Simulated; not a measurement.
# Geometry relaxation, with input and output: CmI (part 1 of 2)

CmI (P6₃/mmc, 8 atoms in the cell), computed with DFT PBE, scalar-relativistic, plane waves, PAW, spin-polarised.

The structure was built on a prototype by a generator; it need not be a known phase. It belongs to a series of runs on one base structure; here: volume 31.080 Å³/atom. Figures and captions count atoms from 1; the log counts them from 0 in places.

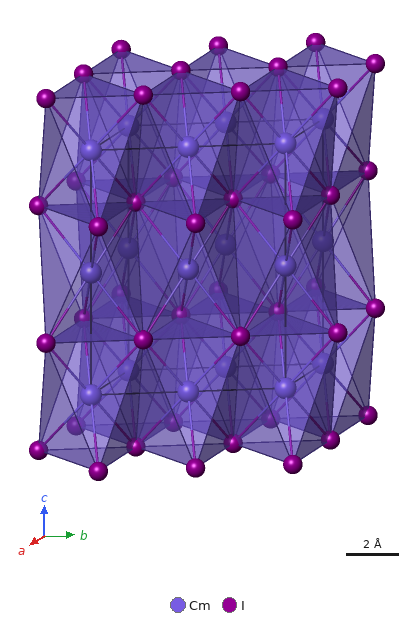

Figure 1. The input geometry (polyhedral view of the cell of the calculation, seen slightly off an axis; polyhedra are completed across the faces of the cell).

### Input file
```yaml
crystal:
  lattice:
    - [3.8120421903, -1.0e-10, 0.0]
    - [-3.8120421902, 6.6026507543, 0.0]
    - [0.0, 0.0, 9.8786022181]
  atoms:
    - { symbol: Cm, position: [0.0, 0.0, 0.0], spin: 7.5 }
    - { symbol: Cm, position: [0.0, 0.0, 0.5], spin: 7.5 }
    - { symbol: I, position: [0.3333333333, 0.3333333333, 0.25] }
    - { symbol: I, position: [0.6666666667, 0.1666666667, 0.75] }
    - { symbol: Cm, position: [0.0, 0.5, 0.0], spin: -7.5 }
    - { symbol: Cm, position: [0.0, 0.5, 0.5], spin: -7.5 }
    - { symbol: I, position: [0.3333333333, 0.8333333333, 0.25] }
    - { symbol: I, position: [0.6666666667, 0.6666666667, 0.75] }
basis:
  ecutwfc: 420
  ecutrho_ratio: 4
kpoints:
  mp_grid: { grid: [10, 5, 4] }
hamiltonian:
  xc: pbe
scf:
  occupations: { method: gaussian, width: 0.05 }
output:
  forces: true
  stress: true
  eigenvalues: true
  populations: true
magnetization:
  spin_polarized: true
relax:
  f_tol: 0.01
  max_steps: 40
  cell: { stress_tol: 0.1, fix: [volume] }
```

Run as:
```bash
dft run input.yaml --threads 2 --pin off --max-ram 3072MiB --backend cpu --events-out ev --progress --plain --runs-dir out
```

### The program's output
```
Cm: projections on atomic orbitals take those of the free atom [Xe 4f14 5d10] 5f7 6s2 6p6 6d1 7s2, of charge +0.00 (hamiltonian.pseudopotentials.projection_atoms); the dataset's partial waves leave at most 1.5e-4 of an orbital's norm unspanned inside its sphere
Engine: dft, aarch64-unknown-linux-gnu
Pseudopotentials: kind: paw
Pseudopotential: Cm, paw, valence charge 18, recommended cutoff 420 eV (normal), Cm.paw
Pseudopotential: I, paw, valence charge 17, recommended cutoff 420 eV (normal), I.paw
Functional definition: PBE
  parameter kappa = 0.804
  parameter beta = 0.06672455060314922
  exchange = pbe_x(kappa = kappa, mu = beta*pi^2/3)
  correlation = pbe_c(beta = beta)
Crystal: 8 atoms, lattice volume = 248.640 Å³
Basis set: ecut = 420 eV, 4883 PW (Γ), exchange–correlation on 54×108×144 points (8 copies of the dense FFT grid, shifted against one another)
Bands: 102, of which v1, the nominal top of the filled ones, is band 70 counted from 1 (69 counted from 0)
Symmetry: 8 space group operations
Space group: Pmma (ITA 51), of the structure as read, at distance tolerance 6.3e-5 Å
Magnetic group: BNS 51.301 (UNI 399), of the structure as read, at distance tolerance 6.3e-5 Å
k-points: 54 of 200
Non-local potential: Cm, projectors of the file, l = 0: 3, l = 1: 2, l = 2: 2, l = 3: 3
Non-local potential: I, projectors of the file, l = 0: 2, l = 1: 2, l = 2: 2, l = 3: 2
PAW form: soft (Blöchl's): semilocal exchange-correlation on the pseudo side does not see the compensation charge
PAW one-centre angular grid: Cm, 590 points (default); XC on 64 Gauss nodes
PAW one-centre angular grid: I, 590 points (default); XC on 64 Gauss nodes
Initial density: superposition of atomic densities (chi_scale 0.1, normalization cell, long waves kept (reshape's long-wave potential 0.01 eV rms))
Starting moments: Σ|m| = 30 μB on 4 of 8 sites
Starting magnetic order: antiferromagnet; a translation exchanges its spin sublattices: spin-degenerate at every k-point
Initial wavefunctions: pseudopotential atomic-orbital guess
Functional: x = pbe(κ = 0.804, μ = 0.2195149727645171), c = pbe(β = 0.06672455060314922)
SCF iter   1: F=—  HF=-94857.409948 eV  |F-HF|=—  |Δ(HF+E_count)|=         —  Δρ=5.78e-2 (↑5.78e-2 ↓5.78e-2)  dr2=1.16e2  dr2_m=4.99e-2  M=0.000 μB ∫|m|=29.656 μB  β_m=0.30  ethr=3.10e-3  ⟨swp⟩=5.6  Hψ=21618  notcnv=0  defer=391
Mixer restart at iter 1: flushing history
preconditioner: auto → Kerker (q_TF=auto, 2.479 Å⁻¹)  [metal: Δε(μ)=0.028 eV  Ē_g=5.495 eV  σ=0.050 eV  W_gap=0.29  n_scr=60 (ndim 8)  ℏωp=19.4 eV  f_vac=0.000  D(μ)=10.16/eV (n_scr^D=94)]
spin=Collinear: Kerker preconditioning applied to the charge; magnetization (m = ρ↑ − ρ↓) channel mixes plain (no charge-response kernel on spin).
SCF iter   2: F=—  HF=-94845.775418 eV  |F-HF|=—  |Δ(HF+E_count)|=    1.16e1  Δρ=3.63e-2 (↑3.63e-2 ↓3.63e-2)  dr2=4.84e1  dr2_m=6.07e-2  M=0.000 μB ∫|m|=28.921 μB  β_m=0.52  ethr=3.10e-3  ⟨swp⟩=3.1  Hψ=10213  notcnv=0  defer=1194
SCF iter   3: F=—  HF=-94836.046867 eV  |F-HF|=—  |Δ(HF+E_count)|=    9.73e0  Δρ=1.13e-2 (↑1.13e-2 ↓1.13e-2)  dr2=5.32e0  dr2_m=3.93e-2  M=0.000 μB ∫|m|=28.072 μB  β_m=0.62  ethr=3.10e-3  ⟨swp⟩=4.1  Hψ=12512  notcnv=0  defer=960
SCF iter   4: F=—  HF=-94834.447494 eV  |F-HF|=—  |Δ(HF+E_count)|=    1.60e0  Δρ=5.61e-3 (↑5.61e-3 ↓5.61e-3)  dr2=6.49e-1  dr2_m=1.32e-3  M=0.000 μB ∫|m|=27.917 μB  β_m=0.81  ethr=3.10e-3  ⟨swp⟩=3.4  Hψ=9509  notcnv=0  defer=949
SCF iter   5: F=—  HF=-94834.588926 eV  |F-HF|=—  |Δ(HF+E_count)|=   1.41e-1  Δρ=4.34e-3 (↑4.34e-3 ↓4.34e-3)  dr2=9.81e-2  dr2_m=3.16e-2  M=0.000 μB ∫|m|=28.257 μB  β_m=0.90  ethr=4.63e-4  ⟨swp⟩=2.4  Hψ=9464  notcnv=0  defer=956
SCF iter   6: F=—  HF=-94834.637292 eV  |F-HF|=—  |Δ(HF+E_count)|=   4.84e-2  Δρ=1.35e-3 (↑1.35e-3 ↓1.35e-3)  dr2=5.56e-2  dr2_m=1.06e-3  M=0.000 μB ∫|m|=28.431 μB  β_m=0.95  ethr=7.01e-5  ⟨swp⟩=3.0  Hψ=10544  notcnv=0  defer=956
SCF iter   7: F=—  HF=-94834.626174 eV  |F-HF|=—  |Δ(HF+E_count)|=   1.11e-2  Δρ=3.96e-4 (↑3.96e-4 ↓3.96e-4)  dr2=4.57e-3  dr2_m=4.28e-5  M=0.000 μB ∫|m|=28.507 μB  β_m=0.98  ethr=3.97e-5  ⟨swp⟩=2.1  Hψ=8645  notcnv=0  defer=968
SCF iter   8: F=—  HF=-94834.624675 eV  |F-HF|=—  |Δ(HF+E_count)|=   1.50e-3  Δρ=1.54e-4 (↑1.54e-4 ↓1.54e-4)  dr2=2.70e-4  dr2_m=1.39e-5  M=0.000 μB ∫|m|=28.519 μB  β_m=0.99  ethr=3.27e-6  ⟨swp⟩=2.0  Hψ=7275  notcnv=0  defer=968
SCF iter   9: F=—  HF=-94834.624864 eV  |F-HF|=—  |Δ(HF+E_count)|=   1.89e-4  Δρ=5.73e-5 (↑5.73e-5 ↓5.73e-5)  dr2=2.30e-5  dr2_m=2.30e-6  M=0.000 μB ∫|m|=28.507 μB  β_m=0.99  ethr=1.93e-7  ⟨swp⟩=2.0  Hψ=7642  notcnv=0  defer=968
SCF iter  10: F=—  HF=-94834.624893 eV  |F-HF|=—  |Δ(HF+E_count)|=   2.93e-5  Δρ=1.64e-5 (↑1.64e-5 ↓1.64e-5)  dr2=1.18e-6  dr2_m=3.89e-7  M=0.000 μB ∫|m|=28.500 μB  β_m=1.00  ethr=1.65e-8  ⟨swp⟩=2.1  Hψ=9315  notcnv=0  defer=968
SCF iter  11: F=—  HF=-94834.624893 eV  |F-HF|=—  |Δ(HF+E_count)|=   2.13e-7  Δρ=7.53e-6 (↑7.53e-6 ↓7.53e-6)  dr2=4.53e-7  dr2_m=2.25e-8  M=0.000 μB ∫|m|=28.499 μB  β_m=0.93  ethr=8.46e-10  ⟨swp⟩=2.0  Hψ=8006  notcnv=0  defer=968
SCF iter  12: F=—  HF=-94834.624893 eV  |F-HF|=—  |Δ(HF+E_count)|=   9.62e-8  Δρ=1.81e-6 (↑1.81e-6 ↓1.81e-6)  dr2=3.15e-8  dr2_m=6.64e-10  M=0.000 μB ∫|m|=28.499 μB  β_m=0.96  ethr=3.24e-10  ⟨swp⟩=2.0  Hψ=9303  notcnv=0  defer=968
SCF iter  13: F=-94834.624893 eV  HF=-94834.624893 eV  |F-HF|=1.46e-11  |Δ(HF+E_count)|=   2.84e-8  Δρ=5.77e-7 (↑5.77e-7 ↓5.77e-7)  dr2=3.18e-9  dr2_m=1.20e-10  M=0.000 μB ∫|m|=28.499 μB  ethr=2.25e-11  ⟨swp⟩=12.2  Hψ=33134  notcnv=0
SCF 1 converged in 13 iterations: F = -94834.624893 eV  dr2 = 3.18e-9
  greatest PAW one-centre occupation: 0.999 electrons in one spin orbital (limit 2), on the I atom at site 7 (counted from 0), in its partial waves of l = 2
relax step   1: F+E_penalty+E_count = -94834.62489328 eV  Δ(F+E_penalty+E_count) = +0.000e0 eV  max|allowed force component| = 1.032e-3 eV/Å  Δτ_max = 0.0000 Å  P = -0.053 GPa  Ω = 248.640 Å³  fix = [volume]  reactions: volume -0.053 GPa  (13 SCF iters, dr2 threshold 1.00e-7 eV, accepted)
Initial density: handed on by an earlier stage of this run
Starting moments: Σ|m| = 30 μB on 4 of 8 sites; this step starts from the density that it was given
Initial wavefunctions: pseudopotential atomic-orbital guess (no wavefunctions were taken with the density)
iter 1 solved again at ethr=3.53e-8 eV; its pass at ethr=3.10e-3 eV (dr2=4.95e-5 eV) is discarded
SCF iter   1: F=—  HF=-94834.624790 eV  |F-HF|=—  |Δ(HF+E_count)|=         —  Δρ=5.38e-7 (↑5.38e-7 ↓5.38e-7)  dr2=2.63e-9  dr2_m=4.41e-11  M=0.000 μB ∫|m|=28.499 μB  β_m=0.65  ethr=3.53e-8  ⟨swp⟩=4.0  Hψ=40265  notcnv=0
eigensolver tolerance schedule: the retry pair's looser diagonalisation over-reported the residual by 18809.78 of it (diagonalisation noise at 0.27 of the residual, at the tolerance the schedule requests for it); recorded, not acted on — ethr = c·dr2/N_el stays at c = 1.0e-1
preconditioner: auto → Kerker (q_TF=auto, 2.479 Å⁻¹)  [metal: Δε(μ)=0.013 eV  Ē_g=10.916 eV  σ=0.050 eV  W_gap=0.15  n_scr=60 (ndim 8)  ℏωp=22.6 eV  f_vac=0.000  D(μ)=4.41/eV (n_scr^D=20)]
spin=Collinear: Kerker preconditioning applied to the charge; magnetization (m = ρ↑ − ρ↓) channel mixes plain (no charge-response kernel on spin).
SCF iter   2: F=—  HF=-94834.624893 eV  |F-HF|=—  |Δ(HF+E_count)|=   1.04e-4  Δρ=3.95e-7 (↑3.95e-7 ↓3.95e-7)  dr2=1.34e-9  dr2_m=3.05e-11  M=0.000 μB ∫|m|=28.499 μB  β_m=0.46  ethr=1.88e-12  ⟨swp⟩=3.7  Hψ=13161  notcnv=0
SCF iter   3: F=—  HF=-94834.624893 eV  |F-HF|=—  |Δ(HF+E_count)|=  1.16e-10  Δρ=2.71e-7 (↑2.71e-7 ↓2.71e-7)  dr2=7.03e-10  dr2_m=1.63e-11  M=0.000 μB ∫|m|=28.499 μB  β_m=0.73  ethr=1.00e-12  ⟨swp⟩=2.0  Hψ=8727  notcnv=0
SCF iter   4: F=-94834.624893 eV  HF=-94834.624893 eV  |F-HF|=2.04e-10  |Δ(HF+E_count)|=  4.22e-10  Δρ=1.38e-7 (↑1.38e-7 ↓1.38e-7)  dr2=1.14e-10  dr2_m=2.84e-12  M=0.000 μB ∫|m|=28.499 μB  ethr=1.00e-12  ⟨swp⟩=4.4  Hψ=21956  notcnv=0
SCF 2 converged in 4 iterations: F = -94834.624893 eV  dr2 = 1.14e-10
relax step   2: F+E_penalty+E_count = -94834.62489328 eV  Δ(F+E_penalty+E_count) = -1.091e-9 eV  max|allowed force component| = 1.034e-3 eV/Å  Δτ_max = 0.0000 Å  P = -0.053 GPa  Ω = 248.640 Å³  fix = [volume]  reactions: volume -0.053 GPa  stress off target by 5.83e-2 GPa on what of the cell is left free  SCF on the basis re-selected at this cell (its energy is not comparable with the rows above)  (4 SCF iters)
```

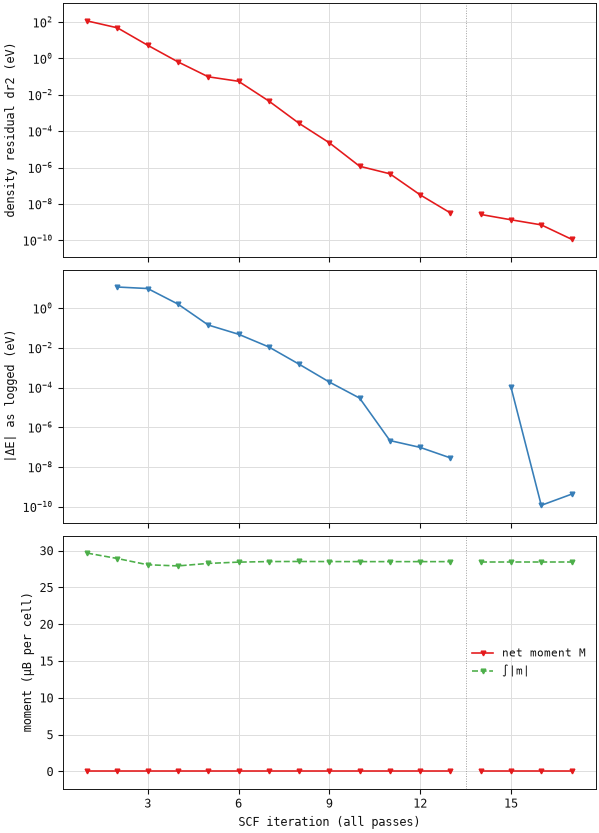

Figure 2. Convergence of the self-consistent field: density residual dr2, size of the energy change and magnetic moment against the SCF iteration. The dotted lines part the SCF passes of the relaxation: geometry steps, rejected trials and re-solves on a re-selected basis. The passes take 13 and 4 iterations. The net moment stays at 0.0 μB per cell.

```
basis re-selected at this cell: Δ(F+E_penalty+E_count) = -1.091e-9 eV, ΔP = +0.000 GPa vs the last step (what re-selecting the basis moved, of the pressure what is left beyond the Pulay correction that the steps carried, after the strain that the cell walked since its last selection, with what the two solves' SCF thresholds leave and, on support functions, any second-order correction that the steps lacked; it is no measure of the basis error at this ecutwfc). This SCF's stress stands 5.83e-2 GPa from its target on what of the cell is left free (relax.cell.stress_tol is 1.00e-1 GPa) and its largest allowed force component is 1.03e-3 eV/Å (relax.f_tol is 1.00e-2 eV/Å): within both
SCF converged after 4 iterations
Magnetization: 0.0000 μB (70.0000 up, 70.0000 down)
Absolute magnetization: 28.5015 μB (∫|ρ↑−ρ↓|, with the PAW one-centre terms)
Spin contamination: 14.0713 ħ² per cell (⟨S²⟩ above its minimum at these occupations)
Per-site moments (μB) at R_I (Å): [(6.820410668798127, 1.364562370831737), (6.820410668798131, 1.364562370831737), (-0.0010406792978932163, 1.364562370831737), (0.0010406792978941638, 1.3645623708317371), (-6.820410668798127, 1.364562370831737), (-6.820410668798131, 1.364562370831737), (0.0010406792978928958, 1.364562370831737), (-0.0010406792978943282, 1.3645623708317371)]
Free energy (F): -94834.624893 eV
Harris-Foulkes:  -94834.624893 eV  (|F-HF|=2.04e-10)
Internal energy: -94834.619386 eV  (E = F + TS)
E sigma→0 (E₀):  -94834.622139 eV
Entropy (-TS):   -0.005508 eV (-0.688 meV/atom)
Fermi energy:    13.546262 eV
--- Per-component energies (eV) ---
  E_band       = -1213.508941
  E_kinetic    = 2181.066012
  E_local      = -13828.451343  (includes V_loc(G=0)·N_el)
  E_nonlocal   = 2789.268787
  E_hartree    = 6262.335277
  E_xc         = -1212.771711
  E_vxc        = -1279.406234  (∫ρ·V_xc dr)
  E_paw        = -74904.334887  (= ΣΔE_a)
  E_vpaw       = -3600.657542  (= ΣTr[D̂ρ^β])
  E_aug_tail   = 0.000052  (compensation charges beyond the density's cutoff)
  E_ewald      = -16121.731573
  E_smearing   = -0.005508  (= −TS)
  E_closure    = 0.000000  (closes the sum)
  Σ components = -94834.624893   (vs F -94834.624893, Δ=0.00e0)
--- Forces (eV/Å), atoms counted from 1 ---
  atom   1  Cm    -0.00000000     0.00000000    -0.00000000
  atom   2  Cm    -0.00000000     0.00000000     0.00000000
  atom   3  I     -0.00000000    -0.00103398    -0.00000000
  atom   4  I      0.00000000     0.00103398     0.00000000
  atom   5  Cm    -0.00000000    -0.00000000     0.00000000
  atom   6  Cm    -0.00000000     0.00000000     0.00000000
  atom   7  I     -0.00000000    -0.00103398    -0.00000000
  atom   8  I      0.00000000     0.00103398     0.00000000
  max |Σ_I F_I| component: 9.47e-30 eV/Å
--- Stress (GPa, compression-positive) ---
        0.005736      -0.000000      -0.000000
       -0.000000      -0.090349       0.000000
       -0.000000       0.000000      -0.073197
  P = ⅓ Tr σ = -0.0526 GPa (-0.526 kbar)
--- Band table (eV; the first three rows and the last of 108) ---
```

The PBE fixed-volume relaxation behind this (8 atoms in its input) needed 2.9 min on 2 threads of Arm Neoverse V1, with a peak memory of 1.8 GiB. The host was shared, so the time is rough. The program was a development build.
